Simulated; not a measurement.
# Transmission over the surface Brillouin zone: Σ3(111) grain boundary in fcc Ag

Electrons pass Σ3(111) grain boundary in fcc Ag along the stacking direction (r²SCAN). Each point is one wave vector in the plane, which is kept on the way through; one spin is counted, at −0.02 eV from the Fermi level. The mesh has 24 × 24 points.

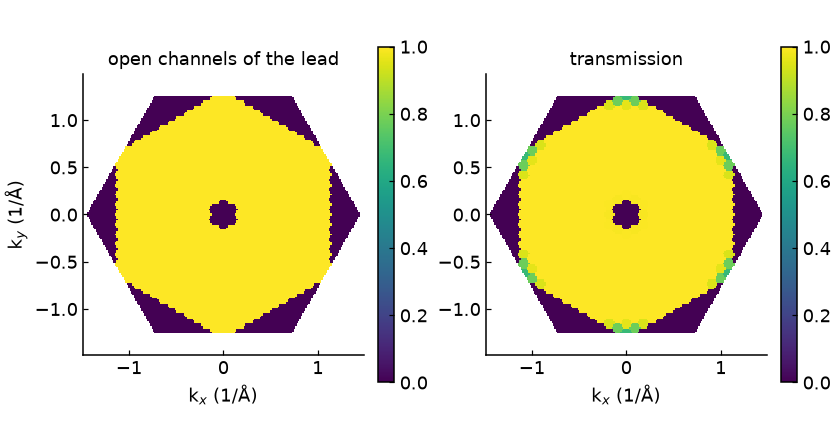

Averaged over the zone the lead offers 0.80 channels a cell and 0.79 passes, 99 %. Over 20 % of the zone the lead has no channel at this energy, so nothing can pass there.

Unless a measurement is named, the values are calculated.

Measured cost: 2.6 min on 4 threads of Arm Neoverse V1, shared host (SCF and transmission, r2SCAN, Ag, 19 atoms, k-mesh 10×10×1, cutoff 500 eV).
